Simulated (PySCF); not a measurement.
# Run report: CHClSe2, core-level calculation

- system: CHClSe2, SMILES [Se]=C=[Se].Cl
- method: delta-SCF UKS SCAN, pcX-2 on the ionised atom, pcseg-1 elsewhere, spin-free X2C (PySCF 2.14.0)

Figures and captions count atoms from 1; the log counts them from 0 in places.

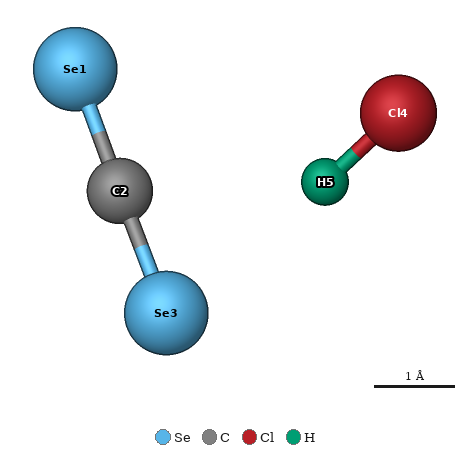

The structure as given in the input (ball-and-stick view, seen at a tilt; atoms are numbered from 1 in the order of the input). Bond lengths as drawn: Cl–H 1.30 Å and C–Se 1.69 to 1.70 Å.

Input:
```
{"job": {"kind": "xps", "holes": 3}, "charge": 0, "multiplicity": 1, "parts": [{"atoms": "0-2", "charge": 0, "multiplicity": 1}, {"atoms": "3-4", "charge": 0, "multiplicity": 1}]}
Se     0.989738    -0.349373    -1.302597
C      0.457282    -0.289398     0.295910
Se    -0.061305    -0.234413     1.912125
Cl     3.852609    -0.811743     2.111746
H      2.570727    -0.622122     2.102070
```

The first line tells a small driver script what to run in PySCF; the rest is the geometry in Å.

Machine: 1 CPU thread, shared host.

Launch command:
```bash
OMP_NUM_THREADS=1 python <driver script> task.json out
```

The program's output:
```
ground state, core basis on atom 1 (C), 122 functions
  cycle   1  E = -5347.05514707  |g| = 2.39e-01
  cycle   2  E = -5347.02997578  |g| = 3.87e-01
  cycle   3  E = -5347.06027835  |g| = 2.03e-01
  cycle   4  E = -5347.07270002  |g| = 3.68e-02
  cycle   5  E = -5347.07245219  |g| = 4.44e-02
  cycle   6  E = -5347.07322045  |g| = 5.79e-03
  cycle   7  E = -5347.07323189  |g| = 5.00e-04
  E(ground) = -5347.09453888 Eh
hole in C 1s of atom 1
  cycle   1  E = -5335.68887904  |g| = 1.52e+00
  cycle   2  E = -5329.52848641  |g| = 2.84e+00
  cycle   3  E = -5334.92759880  |g| = 1.09e+00
[... 51 cycles left out ...]
  cycle   5  E = -462.29417414  |g| = 2.72e-03
  cycle   6  E = -462.29417475  |g| = 2.42e-04
  E(ground) = -462.28044224 Eh
hole in Cl 2p of atom 0
  cycle   1  E = -454.21754993  |g| = 1.70e+00
  cycle   2  E = -454.41744096  |g| = 1.07e+00
  cycle   3  E = -454.63881631  |g| = 1.10e-01
  cycle   4  E = -454.64155176  |g| = 6.60e-02
  cycle   5  E = -454.64329916  |g| = 1.18e-02
  cycle   6  E = -454.64334742  |g| = 2.57e-03
  cycle   7  E = -454.64334946  |g| = 6.83e-04
  cycle   8  E = -454.64335003  |g| = 1.09e-04
  E(ion) = -454.63684052 Eh   <S^2> = 0.7514   hole on atom = 1.001   binding energy = 207.993 eV
  2p3/2 = 207.381 eV   2p1/2 = 209.037 eV
```

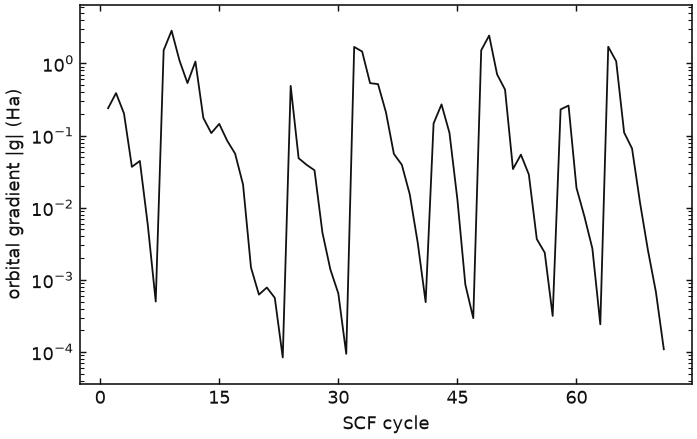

Convergence of the self-consistent field: orbital gradient |g| against the SCF cycle. All cycles printed in the log are drawn one after another.

Summary:

| quantity | value |
| --- | --- |
| outcome | converged |
| wall time | 9.9 s |
| peak memory | 0.48 GiB |

Hardware: one thread of Arm Neoverse V2. The machine was shared with other jobs.
